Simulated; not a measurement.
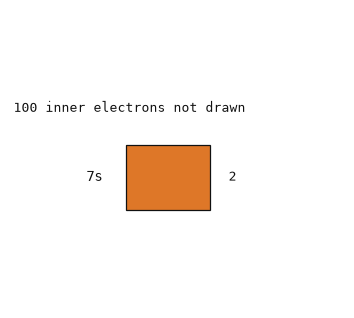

*The outer shells as the input fills them: a box for each of the 2l + 1 orbitals, shaded by the share of the shell that is filled, with the electron count at the right.*

## Atomic calculation, with input and output: Rf²⁺

- system: Rf²⁺ (Z = 104, 102 electrons) in the configuration [Rn] 5f14 7s2.
- method: Dirac Kohn-Sham, PBE, spin-unpolarised, spherical densities, finite nucleus (the in-house radial solver)

## Input file
```
Z 104
configuration [Rn] 5f14 7s2
relativity Dirac
functional pbe,pbe
spin unpolarised
j_filling energy
nucleus finite rms 5.9532 fm
c 137.035999084
mixing 2.5
max_iterations 68
```

Energies in input and log are in hartree, lengths in bohr (the nuclear radius in fm).

Launched within a batch (the task file carries these settings):
```bash
python <driver script> task.json out
```

## Log
```
1s1/2   1   2.0000       -5774.77476445
2s1/2   1   2.0000       -1133.47918477
2p1/2   1   2.0000       -1100.06135134
2p3/2   1   4.0000        -835.77535439
3s1/2   1   2.0000        -297.39720962
3p1/2   1   2.0000        -281.53815419
3p3/2   1   4.0000        -218.73200877
3d3/2   1   4.0000        -193.85357887
3d5/2   1   6.0000        -182.18646290
4s1/2   1   2.0000         -81.51269998
4p1/2   1   2.0000         -73.98504823
4p3/2   1   4.0000         -56.63874814
4d3/2   1   4.0000         -44.82140603
4d5/2   1   6.0000         -41.81985784
4f5/2   1   6.0000         -26.25250387
4f7/2   1   8.0000         -25.39966817
5s1/2   1   2.0000         -19.80596017
5p1/2   1   2.0000         -16.60566450
5p3/2   1   4.0000         -11.95996269
5d3/2   1   4.0000          -7.28729825
5d5/2   1   6.0000          -6.60900090
5f5/2   1   6.0000          -1.37968481
5f7/2   1   8.0000          -1.26959373
6s1/2   1   2.0000          -3.50326941
6p1/2   1   2.0000          -2.50281854
6p3/2   1   4.0000          -1.73888068
7s1/2   1   2.0000          -0.74506443
Etot -38712.27059287043
Ekin 51354.54134970851
Encl -103542.988741445
Eh 14081.32624959674
Exc -605.1494507306705
err 2.075239016075635e-08
it 18
```

## Outcome

| quantity | value |
| --- | --- |
| outcome | converged |
| total energy | −38712.2706 hartree |
| kinetic energy | 51354.5413 hartree |
| electron–nucleus energy | −103542.9887 hartree |
| Hartree energy | 14081.3262 hartree |
| exchange–correlation energy | −605.149451 hartree |
| radius at density 0.001 e/bohr³ | 4.26 bohr |
| SCF iterations | 18 |
| hardware | 1 thread of Arm Neoverse V1, 95 GiB of memory available, shared host |

## What is odd here

A numerical setting was moved from its usual value: mixing factor beta = 2.5. The program ran to the end, and its total energy equals that of the same run with the usual input (−38712.27059 hartree) within 10⁻⁵ hartree, so the oddity leaves no trace in it.

Of two timed runs behind this, the shorter needed 0.25 s of wall time and the longer 3.8 s, on one thread of Arm Neoverse V1. The machines were shared with other jobs.
